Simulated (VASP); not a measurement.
# Electron bands of Janus MoSSe bilayer, by element

Janus MoSSe bilayer; a = 3.237 Å in the plane. Computed with r²SCAN in VASP (a plane-wave cutoff of 350 eV and 12 × 12 × 1 k-points). The size of the dots shows how much of each state lies on each element, as shares of the weight projected on atoms.

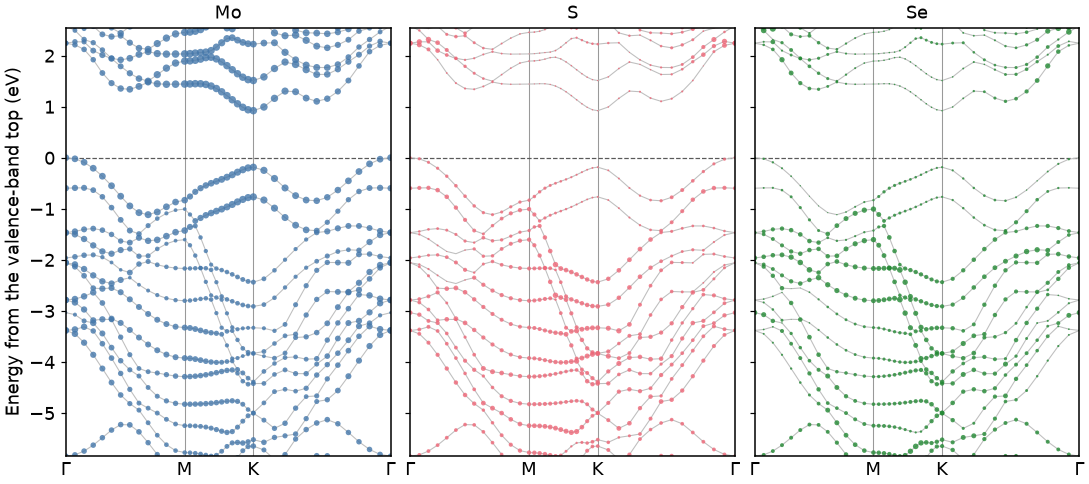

At the valence-band top, at Γ, 76 % of the weight lies on Mo, 15 % on S and 9 % on Se. At the conduction-band bottom, at K, 93 % of the weight lies on Mo, 4 % on Se and 3 % on S. Along this path the valence-band top lies at Γ and the conduction-band bottom at K. The gap between them is 0.92 eV and indirect; the smallest vertical gap is 1.11 eV, at K. The run leaves out spin–orbit coupling, which splits some of these bands by up to a few tenths of an eV.

Measured cost: 3.7 min on 4 MPI ranks of Intel Xeon Platinum 8488C (Sapphire Rapids), shared host (VASP, SCF and bands, r2SCAN+rVV10, MoSeS, 6 atoms, k-mesh 12×12×1, cutoff 350 eV).
